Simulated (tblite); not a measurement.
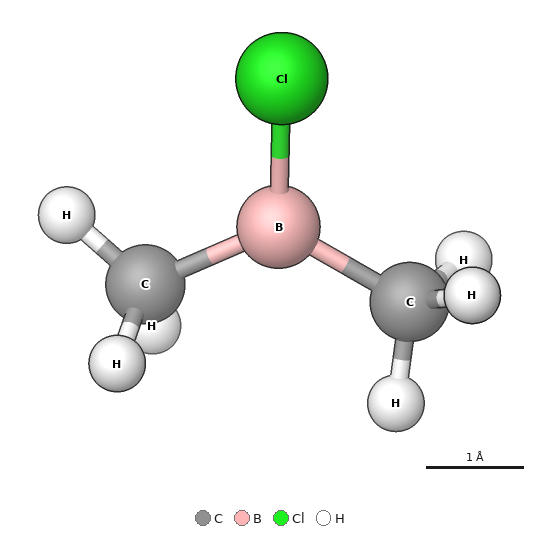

Fig. 1: The input geometry (ball-and-stick view, seen at a tilt). Bond lengths as drawn: B–C 1.58 Å, B–Cl 1.71 Å and C–H 1.09 Å.

Molecular dynamics, with input and output: C2H6BCl

System: C2H6BCl (chlorodimethylborane).
Method: GFN2-xTB Langevin dynamics, gas phase (tblite 0.8.0).

### Input
```
{"job": {"dt": 1.5, "steps": 8000, "equilibration": 400, "friction": 0.005, "h_mass": 4.0, "temperature": 220, "xc": "GFN2-xTB", "basis": "xTB", "kind": "md"}, "charge": 0, "multiplicity": 1}
C     -1.349494     0.547140     0.341459
B     -1.087652     0.230799    -1.183808
C     -0.452494    -1.137912    -1.654070
Cl    -1.501683     1.396161    -2.369148
H     -1.799760    -0.299691     0.855881
H     -1.976765     1.418811     0.508895
H     -0.400430     0.731705     0.845254
H      0.283800    -1.005279    -2.444315
H      0.014096    -1.691446    -0.843544
H     -1.228001    -1.779842    -2.073209
```

The first line tells a small driver script what to run in tblite; the rest is the geometry in Å.

Run as:
```bash
OMP_NUM_THREADS=1 python <driver script> task.json out
```

### What the program printed
```
t/fs     T/K   E - E0/eV
     0.0    324.1    -0.0000
   525.0    125.3     0.2112
  1050.0    304.7     0.2779
  1575.0    174.0     0.1452
  2100.0    149.6     0.1595
  2625.0    152.9     0.1698
  3150.0    253.7     0.2352
  3675.0    167.0     0.2317
  4200.0    276.4     0.2232
  4725.0    183.2     0.2597
  5250.0    227.0     0.1981
  5775.0    154.4     0.2161
  6300.0    182.3     0.1362
  6825.0    207.0     0.1016
  7350.0    178.3     0.2213
  7875.0    249.0     0.1094
  8400.0    232.7     0.2721
  8925.0    157.7     0.1921
  9450.0    114.4     0.2893
  9975.0    242.8     0.1837
 10500.0    205.8     0.1309
 11025.0    162.6     0.2542
 11550.0    155.4     0.1432
 12075.0    230.0     0.1521
 12600.0    184.5     0.2166
```

### Trajectory as extended XYZ (Å, eV, eV/Å), 21 of the 25 frames kept, from step=0 to step=8400
```
10
Properties=species:S:1:pos:R:3:forces:R:3 step=0 time_fs=0.0 energy=-357.83476 temperature=324.1
C    -1.3495    0.5471    0.3415    0.0000   0.0010   0.0010
B    -1.0877    0.2308   -1.1838    0.0000   0.0000  -0.0020
C    -0.4525   -1.1379   -1.6541    0.0000   0.0000   0.0000
Cl   -1.5017    1.3962   -2.3691    0.0010   0.0000   0.0000
H    -1.7998   -0.2997    0.8559    0.0010  -0.0020  -0.0010
H    -1.9768    1.4188    0.5089   -0.0010   0.0000  -0.0010
H    -0.4004    0.7317    0.8453    0.0010   0.0020   0.0030
H     0.2838   -1.0053   -2.4443   -0.0020  -0.0010   0.0000
H     0.0141   -1.6914   -0.8435    0.0000  -0.0010   0.0000
H    -1.2280   -1.7798   -2.0732    0.0010   0.0020   0.0010
10
Properties=species:S:1:pos:R:3:forces:R:3 step=350 time_fs=525.0 energy=-357.62354 temperature=125.3
C    -1.6358    0.3892    0.3946    0.5230  -0.2020   0.8170
B    -1.2259   -0.2767   -0.9702    0.5570   0.2150  -0.0830
C    -0.9801   -1.8381   -1.0347   -0.4280   0.1450  -1.6580
Cl   -0.7825    0.7274   -2.3100   -0.2060  -0.2470   0.1950
H    -2.2927   -0.3593    0.8996   -0.0150   1.2110  -0.1680
H    -2.0047    1.4314    0.2865   -0.2020  -0.9900   0.3480
H    -0.7574    0.4613    1.1051   -0.7220  -0.0470  -0.8630
H    -1.8580   -2.4679   -0.9233   -0.2450   0.1820  -0.0020
H    -0.5187   -2.1320   -1.9965   -0.1540   0.0590   0.4770
H    -0.3374   -2.1287   -0.2549    0.8920  -0.3260   0.9370
10
Properties=species:S:1:pos:R:3:forces:R:3 step=700 time_fs=1050.0 energy=-357.55681 temperature=304.7
C    -1.0038    0.2454    0.6587   -0.2760  -1.1750   0.2470
B    -1.0365   -0.1162   -0.9314    0.1790   1.2290   1.3230
C    -0.8290   -1.5261   -1.5558    1.6200  -1.3660   0.8060
Cl   -1.3811    1.1992   -1.9760   -0.0030  -0.0550  -0.1600
H    -1.7726   -0.4143    1.1609    0.6970   0.6820  -0.4030
H    -1.2137    1.2842    0.9796    0.2320  -0.6760  -0.4960
H    -0.0365   -0.0900    1.0995   -0.6350   0.3860  -0.2770
H    -0.5265   -2.3841   -0.8231   -0.5440   1.5730  -1.1920
H    -1.7945   -1.7666   -1.9538   -0.2720  -0.5050  -0.5380
H    -0.0516   -1.5207   -2.3719   -0.9970  -0.0930   0.6900
10
Properties=species:S:1:pos:R:3:forces:R:3 step=1400 time_fs=2100.0 energy=-357.67522 temperature=149.6
C    -0.5352   -0.3516    1.2149   -0.8130   0.0710   0.1190
B    -0.7896    0.4453   -0.1566   -0.1290   0.3000   0.6010
C     0.3982    1.1324   -0.9466    0.6690  -0.7400  -0.1410
Cl   -2.4441    0.7452   -0.5691    0.3870  -0.1060  -0.1160
H    -1.4396   -0.2920    1.8651    0.5800  -0.3230  -0.5110
H     0.2839   -0.0159    1.8367    0.2530   0.3470  -0.1850
H    -0.3055   -1.4004    1.0195   -0.2630  -0.0010  -0.0240
H     0.3054    2.2221   -0.9914    0.2030  -0.2930   0.3150
H     1.3495    0.7856   -0.4876   -0.4530   0.7870  -0.1250
H     0.5219    0.8323   -1.9926   -0.4340  -0.0420   0.0680
10
Properties=species:S:1:pos:R:3:forces:R:3 step=1750 time_fs=2625.0 energy=-357.66498 temperature=152.9
C    -0.2175    0.5730    0.7610    0.9850  -0.8350  -0.3260
B    -0.6022    1.5238   -0.4084    0.2750  -0.0870  -0.4060
C     0.5334    1.9997   -1.3801    0.1820   1.4660  -0.2850
Cl   -2.2428    1.8202   -0.7824   -0.0190   0.1230   0.0820
H     0.0285    1.0214    1.7022   -0.0510   0.3420   0.4060
H     0.6369   -0.0850    0.5150   -0.0010   0.6110  -0.0500
H    -0.9904   -0.1301    0.8961   -1.1990  -0.6670   0.6310
H     1.3425    2.5363   -0.8463   -0.3870  -0.3270  -0.1210
H     1.0297    1.1781   -1.8840   -0.1290  -0.0530  -0.1180
H     0.1497    2.7261   -2.1271    0.3440  -0.5730   0.1880
10
Properties=species:S:1:pos:R:3:forces:R:3 step=2100 time_fs=3150.0 energy=-357.59957 temperature=253.7
C    -0.7655    0.4727   -0.0658   -0.6020  -1.7820  -0.3910
B    -0.2493    1.6904   -0.8670   -0.7270   0.9510  -0.0790
C     1.2149    2.0855   -1.1638    0.8480  -1.0420  -0.1290
Cl   -1.3806    2.9652   -1.1441   -0.2790   0.0540  -0.1880
H     0.0254    0.1076    0.5894   -0.1880  -0.1200   0.0860
H    -1.0533   -0.4447   -0.7259    0.3590   1.5680   1.0550
H    -1.6510    0.7491    0.5368    0.4500  -0.4220  -0.3390
H     1.8973    1.2072   -1.1821   -0.2440   0.7530  -0.1100
H     1.3450    2.7042   -2.0355    0.0710  -0.1090  -0.5100
H     1.5232    2.7373   -0.3671    0.3120   0.1500   0.6060
10
Properties=species:S:1:pos:R:3:forces:R:3 step=2450 time_fs=3675.0 energy=-357.60304 temperature=167.0
C    -0.3286    0.2239   -0.3810   -1.3220  -1.4770   1.7390
B    -0.0473    1.6380   -0.8122    0.4660   1.3530  -1.3040
C     1.2954    1.9519   -1.5831   -1.0340  -0.0400  -0.8960
Cl   -1.1661    2.8928   -0.6035   -0.3500   0.2840   0.2420
H     0.1795    0.0943    0.5994   -0.4640  -0.0750  -0.2910
H     0.0444   -0.5725   -0.9784    0.4880  -0.4070  -0.6510
H    -1.4125   -0.0024   -0.2442    0.7150   0.1870   0.2080
H     2.0774    1.8134   -0.9143    1.6230  -0.5730   1.1050
H     1.4340    1.2619   -2.4315    0.0470   0.4180   0.3230
H     1.4021    2.9746   -1.8984   -0.1690   0.3300  -0.4760
10
Properties=species:S:1:pos:R:3:forces:R:3 step=2800 time_fs=4200.0 energy=-357.61157 temperature=276.4
C    -0.4270    0.7628   -0.9128    2.5920  -0.0600   0.1340
B     0.1442    1.9767   -1.7716   -1.0900   0.1940   0.7140
C     0.9495    1.9220   -3.0945    0.5130  -0.4800  -0.5200
Cl   -0.3937    3.5550   -1.3375    0.0680   0.1340   0.2220
H    -1.0375    0.9909   -0.0639   -0.0340   0.2230   0.3740
H     0.4827    0.1474   -0.6044   -1.0770   0.6660   0.0440
H    -0.9467    0.1012   -1.5345   -0.9220  -0.9170  -0.9350
H     0.4778    2.5702   -3.8054   -0.1800   0.7100  -0.3590
H     1.9703    2.3106   -2.9598   -0.2740  -0.3270  -0.1380
H     0.9606    0.9701   -3.6297    0.4030  -0.1430   0.4660
10
Properties=species:S:1:pos:R:3:forces:R:3 step=3500 time_fs=5250.0 energy=-357.63667 temperature=227.0
C    -1.4621    2.2628   -1.1664   -0.2880   1.0420   0.0740
B    -0.6449    1.7430   -2.3943    0.5400  -0.9850  -0.2190
C    -0.8973    0.2751   -2.9840   -0.7810   1.3010  -0.4580
Cl    0.7008    2.6789   -2.9511   -0.3430  -0.1690  -0.0430
H    -2.4737    2.6518   -1.4334    0.6930  -0.4080   0.1920
H    -0.8920    3.1324   -0.7980   -0.5210  -0.3150   0.3810
H    -1.5923    1.5193   -0.3699    0.0410   0.3300  -0.3140
H    -0.0399   -0.2910   -3.2703    0.4700  -0.0390  -0.5360
H    -1.4499   -0.3245   -2.3137   -0.4880  -0.6260   1.0280
H    -1.6197    0.3983   -3.8133    0.6780  -0.1320  -0.1050
10
Properties=species:S:1:pos:R:3:forces:R:3 step=3850 time_fs=5775.0 energy=-357.61864 temperature=154.4
C    -1.1068    2.3584   -0.9587   -0.2020  -2.5920   0.1410
B    -0.9149    1.6117   -2.3845    0.9300  -0.0020   0.7680
C    -1.9227    0.6170   -3.0316   -0.4850  -1.4940  -0.9080
Cl    0.6485    1.7875   -3.1300   -0.3840   0.0670   0.0530
H    -0.9809    3.3795   -1.0679    0.3540   1.9070  -0.0650
H    -0.3805    1.9886   -0.1823   -0.5610   0.3710  -0.8790
H    -2.1058    2.1750   -0.5497    0.1790   0.0690  -0.0530
H    -2.3506    0.9793   -3.9745    0.0020   0.3480   0.2650
H    -1.5272   -0.3783   -3.3898    0.2600   0.9930   0.5430
H    -2.7561    0.3208   -2.3991   -0.0910   0.3330   0.1360
10
Properties=species:S:1:pos:R:3:forces:R:3 step=4200 time_fs=6300.0 energy=-357.69859 temperature=182.3
C    -1.9200    2.0744   -1.6855    0.4240  -0.2860   0.5000
B    -1.1933    1.3324   -2.8539    0.2030  -0.7010   0.3520
C    -1.5702   -0.1315   -3.2929   -0.2230  -0.2090  -1.2520
Cl    0.0231    2.0972   -3.7142    0.6260   0.5090  -0.4050
H    -2.8667    2.4003   -2.0767   -0.4640   0.3220   0.1190
H    -1.3502    2.9262   -1.3173   -0.2500   0.0730  -0.0190
H    -2.1138    1.4065   -0.8359   -0.0820   0.2280  -0.2460
H    -1.5782   -0.0944   -4.4262   -0.2380  -0.3770   1.1150
H    -0.8953   -0.9639   -3.0452   -0.0990   0.5520   0.0540
H    -2.5594   -0.4040   -2.9216    0.1040  -0.1120  -0.2190
10
Properties=species:S:1:pos:R:3:forces:R:3 step=4550 time_fs=6825.0 energy=-357.73311 temperature=207.0
C    -2.9013    1.0589   -2.0092    1.0690  -0.4210   0.1240
B    -1.5878    0.8119   -2.9021    0.1740   0.9300   0.1580
C    -1.1658   -0.6237   -3.3129   -0.6410  -0.8130  -0.1110
Cl   -0.5241    2.1592   -3.3164   -0.5880  -0.5320   0.2000
H    -3.7166    1.2993   -2.6653   -0.3960   0.3040  -0.1140
H    -2.7259    1.8753   -1.2997   -0.3580  -0.2300  -0.1990
H    -3.1922    0.1440   -1.4661    0.1510   0.4910  -0.1570
H    -0.5511   -0.7884   -4.1844    0.0640   0.3210  -0.3210
H    -0.5886   -1.0362   -2.4997    0.1760  -0.1800   0.4290
H    -2.0544   -1.2705   -3.4038    0.3490   0.1310  -0.0090
10
Properties=species:S:1:pos:R:3:forces:R:3 step=4900 time_fs=7350.0 energy=-357.61347 temperature=178.3
C    -3.2446   -0.0556   -2.6675   -1.9520  -0.2790  -1.2710
B    -1.8357    0.0981   -3.2539    1.0060   1.1510   0.4480
C    -1.2654   -0.7957   -4.3706    0.5710   0.6720  -1.1930
Cl   -0.8289    1.3043   -2.5419    0.1070   0.1050  -0.0120
H    -4.0149    0.5507   -3.2531    0.9490  -0.5390   0.7210
H    -3.3277    0.2226   -1.6491   -0.1370   0.4040   0.8560
H    -3.6128   -1.0847   -2.7593    0.0330   0.1370   0.0500
H    -0.2544   -1.1553   -4.2089    0.0400   0.0420   0.0530
H    -1.9297   -1.6000   -4.4304   -0.6850  -1.6020  -0.4060
H    -1.2664   -0.3361   -5.3878    0.0680  -0.0920   0.7560
10
Properties=species:S:1:pos:R:3:forces:R:3 step=5600 time_fs=8400.0 energy=-357.56264 temperature=232.7
C    -2.7405   -2.9103   -3.6262    0.2480   1.0220   1.8810
B    -1.4925   -1.8705   -3.7276   -0.3130  -0.5890   0.0690
C    -1.1392   -1.2145   -5.1549    1.9180   0.7310   1.9380
Cl   -0.4510   -1.7651   -2.3272   -0.3700   0.1950  -0.7180
H    -2.7032   -3.4870   -4.5076   -0.2640  -0.8350  -0.7620
H    -3.7437   -2.4170   -3.5665    0.9100  -0.4040  -0.0740
H    -2.6306   -3.5651   -2.7060   -0.2800   0.6770  -1.1900
H    -1.0173   -1.9591   -5.8854   -0.1680  -0.9720  -0.9200
H    -1.8586   -0.5049   -5.4789   -0.5860   0.4700  -0.2660
H    -0.1311   -0.6987   -5.1237   -1.0950  -0.2950   0.0430
10
Properties=species:S:1:pos:R:3:forces:R:3 step=5950 time_fs=8925.0 energy=-357.64267 temperature=157.7
C    -1.9477   -2.7185   -3.7733   -0.3210  -1.1230  -1.9690
B    -0.9693   -1.4844   -3.8890    0.1540  -0.2070   0.3200
C    -0.8487   -0.4935   -5.1404   -0.5120  -0.1560   0.7010
Cl   -0.0941   -1.1695   -2.4309    0.1040   0.2250  -0.2820
H    -2.9187   -2.3733   -4.1412   -0.0870  -0.0900   0.1200
H    -2.0854   -3.1193   -2.7929    0.0590  -0.0390   0.6040
H    -1.7556   -3.6500   -4.4392    0.0790   1.5830   0.8510
H    -1.5142   -0.8009   -5.9589    0.3880   0.2770   0.2300
H    -1.1192    0.5303   -4.8060    0.1710  -0.5740  -0.3790
H     0.1821   -0.4618   -5.4765   -0.0340   0.1050  -0.1960
10
Properties=species:S:1:pos:R:3:forces:R:3 step=6300 time_fs=9450.0 energy=-357.54543 temperature=114.4
C    -0.8053   -2.6961   -4.0795   -2.8300   1.7930  -0.0150
B    -0.7465   -1.0717   -4.0465   -0.4330  -0.6700   0.3800
C    -1.3596   -0.1343   -5.1752    0.9580   0.6220   0.0740
Cl   -0.2986   -0.3354   -2.5458    0.0380  -0.0860  -0.3250
H    -1.8846   -3.0221   -3.8601    0.9970   0.6510  -0.8660
H    -0.3580   -3.1798   -3.2945    1.7660  -0.8410   1.7120
H    -0.5006   -3.0923   -5.0019    0.1980  -0.5780  -1.0850
H    -2.3426    0.1870   -4.8462   -0.0950   0.0530  -0.0430
H    -0.7613    0.7921   -5.3435   -0.4080  -0.5260   0.3750
H    -1.4453   -0.5687   -6.1552   -0.1910  -0.4170  -0.2070
10
Properties=species:S:1:pos:R:3:forces:R:3 step=6650 time_fs=9975.0 energy=-357.65102 temperature=242.8
C    -1.1567   -3.3758   -5.0393   -0.0200  -2.3150  -1.8680
B    -0.8679   -1.9210   -4.7067    0.6070   1.2960   0.5610
C    -1.0242   -0.6968   -5.7056   -0.0760  -0.9000  -0.5350
Cl   -0.4605   -1.5593   -3.0736    0.0310   0.0870   0.0870
H    -0.7848   -3.7231   -6.0779   -0.2340   0.5590   1.5220
H    -2.2307   -3.5041   -5.1683   -0.2550   0.0830   0.1080
H    -0.8722   -4.1562   -4.3086    0.0820   0.5950  -0.3410
H    -0.4389    0.1734   -5.5150    0.3460   0.5080   0.5150
H    -0.7955   -0.9603   -6.7440   -0.3050  -0.1040   0.1500
H    -2.0697   -0.4152   -5.6426   -0.1750   0.1910  -0.1990
10
Properties=species:S:1:pos:R:3:forces:R:3 step=7000 time_fs=10500.0 energy=-357.70386 temperature=205.8
C    -2.5038   -4.2755   -6.2899   -0.2240  -0.0980   0.1820
B    -1.8407   -2.8808   -6.0441    0.6500   0.4040   0.0560
C    -1.6274   -1.7228   -7.1040   -1.4030  -1.0050  -0.5920
Cl   -1.0819   -2.6050   -4.5182   -0.1550  -0.1030   0.0920
H    -2.9916   -4.3743   -7.2583   -0.2260   0.0620   0.2170
H    -3.2080   -4.4852   -5.4572    0.4020  -0.2230  -0.6940
H    -1.7093   -5.0291   -6.2931   -0.2490  -0.0220   0.2750
H    -1.3042   -2.0945   -8.0710   -0.1710  -0.2390  -0.1980
H    -2.5914   -1.2059   -7.2865    0.6540  -0.0430   0.1320
H    -0.8715   -1.0671   -6.8013    0.7200   1.2690   0.5300
10
Properties=species:S:1:pos:R:3:forces:R:3 step=7700 time_fs=11550.0 energy=-357.69156 temperature=155.4
C    -2.6798   -3.8990   -7.7859   -0.3760  -0.2960  -1.1710
B    -1.4546   -3.2574   -7.0875    0.4780   0.0390   0.4700
C    -0.1246   -3.0555   -7.9077    0.2720  -0.0130   0.2810
Cl   -1.5558   -2.8250   -5.4357    0.0220   0.0690   0.0520
H    -2.3484   -4.6698   -8.5017   -0.1070  -0.2230   0.6170
H    -3.1527   -3.2206   -8.5225   -0.1450   0.0480   0.8050
H    -3.4070   -4.2957   -7.0737   -0.0470   0.0840  -0.4970
H     0.6837   -2.5260   -7.3813   -0.3550  -0.1720  -0.2450
H     0.2856   -4.0190   -8.2534   -0.2090   0.5140  -0.0210
H    -0.4452   -2.4676   -8.7639    0.4660  -0.0490  -0.2900
10
Properties=species:S:1:pos:R:3:forces:R:3 step=8050 time_fs=12075.0 energy=-357.68261 temperature=230.0
C    -2.4981   -4.2949   -7.9747    1.0280  -0.5620  -0.0520
B    -1.3067   -3.5422   -7.2299   -0.5560   0.6460   0.1110
C    -0.3751   -2.5200   -8.0052    0.5460  -0.1080  -0.6070
Cl   -1.1782   -3.6084   -5.5200    0.0300  -0.2000  -0.0700
H    -2.2512   -5.3483   -8.1329    0.3290  -0.0400  -0.0600
H    -2.6230   -3.8887   -8.9753   -0.4960   0.0740   0.1960
H    -3.3965   -4.3923   -7.3899   -0.4310   0.5550  -0.0380
H     0.4123   -2.0368   -7.3803   -0.5300  -0.5290  -0.6140
H     0.0758   -3.0868   -8.8577    0.0860   0.4810   0.6990
H    -0.9141   -1.7114   -8.5262   -0.0070  -0.3160   0.4340
10
Properties=species:S:1:pos:R:3:forces:R:3 step=8400 time_fs=12600.0 energy=-357.61818 temperature=184.5
C    -1.5437   -4.9095   -7.9221   -0.1520  -1.8410  -1.0680
B    -1.6045   -3.4675   -7.3196    0.0470   0.6920  -1.1810
C    -2.1396   -2.2663   -8.2212   -1.1570   0.4710   0.0800
Cl   -0.8423   -3.0927   -5.8617    0.0410  -0.0490   0.4340
H    -0.9045   -5.5576   -7.3222    0.0490  -0.0310   0.0690
H    -1.1170   -5.0063   -8.9861   -0.7270   0.5450   1.4340
H    -2.5249   -5.4811   -7.9675    0.9120   0.9540   0.0130
H    -1.4187   -1.4766   -8.4308    0.1930  -0.2370   0.1110
H    -2.5544   -2.5885   -9.1819    0.2550  -0.0890   0.1590
H    -2.9844   -1.7150   -7.7422    0.5390  -0.4150  -0.0510
```

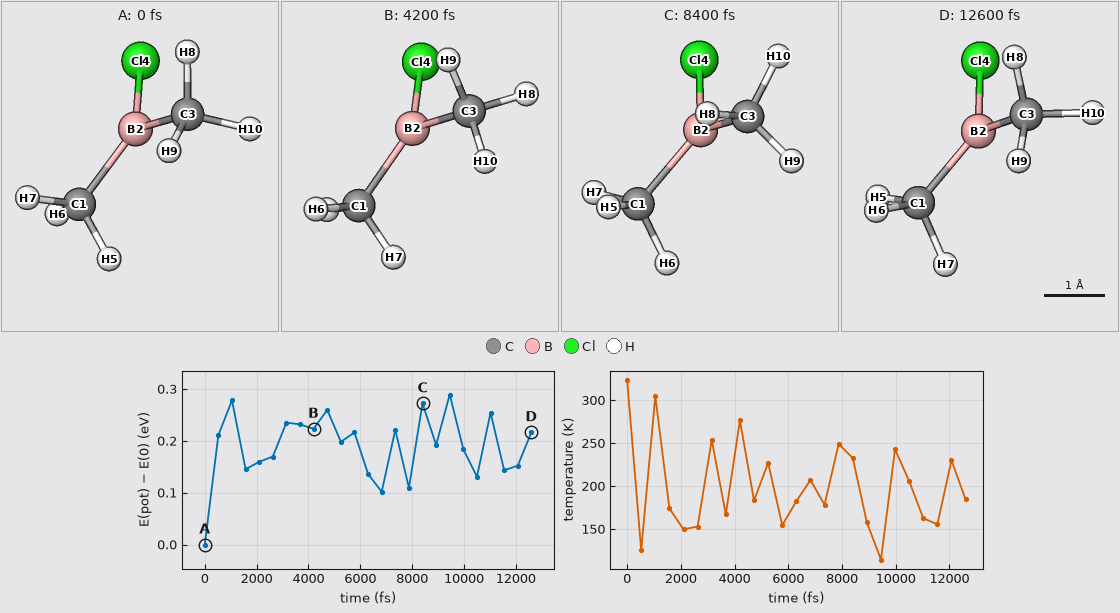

Fig. 2: Frames of the molecular dynamics (ball-and-stick, seen at a tilt) above the curves, on which the letters mark them. The trajectory kept here has 25 frames over 12600 fs. The temperature starts at 324 K, ranges from 114 to 324 K and averages 192 K over the second half. The potential energy ends 0.217 eV above its first value. After an unweighted best fit of the last frame on the first, the root-mean-square displacement is 1.04 Å, and H6 has moved furthest (1.88 Å).

### Summary

```json
{"quantity": "outcome", "value": "finished"}
{"quantity": "mean temperature over the second half", "value": "192 K"}
{"quantity": "trajectory", "value": "25 frames kept, 12600 fs"}
{"quantity": "hardware", "value": "1 CPU thread, shared host"}
{"quantity": "wall time", "value": "22 s"}
{"quantity": "peak memory", "value": "0.41 GiB"}
```

Hardware used: one thread of Arm Neoverse V2. The machine was shared with other jobs.
